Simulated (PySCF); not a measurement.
```
atom    x (Å)    y (Å)    z (Å)
  Si   3.6803  -0.4458   1.1547
   C   2.7714  -0.3427  -0.4876
   C   1.6927   0.4106  -0.6467
  Cl   0.8406   0.4713  -2.1704
   S   1.0434   1.4324   0.6182
  Si  -1.0682   1.4877   0.0870
   C  -1.6768  -0.2690  -0.1737
   C  -2.6362  -0.5659  -1.2956
   C  -3.1196  -0.5900   0.1115
   H   2.7609  -0.9200   2.1891
   H   4.2338   0.8560   1.5190
   H   4.7558  -1.4199   0.9522
   H   3.1250  -0.9088  -1.3371
   H  -1.6155   2.1077   1.2895
   H  -1.2331   2.3538  -1.0764
   H  -0.9734  -1.0633   0.0539
   H  -2.9485   0.2508  -1.9284
   H  -2.5275  -1.5021  -1.8222
   H  -3.3490  -1.5436   0.5627
   H  -3.7614   0.2115   0.4444
```

Geometry: GFN2-xTB.

These are results of PBE0/pcSseg-1, SCF density, gas phase, non-relativistic in PySCF, not measurements.

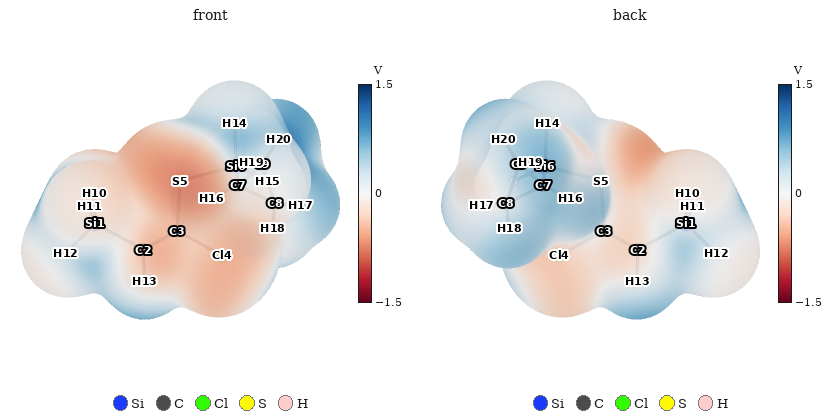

C$_{5}$H$_{11}$ClSSi$_{2}$ (SMILES [SiH3]/C=C(/Cl)S[SiH2]C1CC1). The molecular electrostatic potential painted on the density surface at 0.001 e/bohr³, seen from the front and from behind; red is negative and blue positive.

> Where is the surface potential most negative and most positive?

The most negative region (about −0.7 V) lies over S5, the most positive (about +1.2 V) over Si6. Cl4 shows a σ-hole: about +0.3 V at the tip opposite its bond, against about −0.4 V on its flanks.

> What dipole moment does the calculation give?

Its dipole moment is 1.98 D.

Run time: the PBE0/pcSseg-1 NMR shielding run behind this (20 atoms in its input) took 2.1 min on one thread of Arm Neoverse N1, with a peak memory of 1.1 GiB. The host was shared with other jobs, which can slow a run.
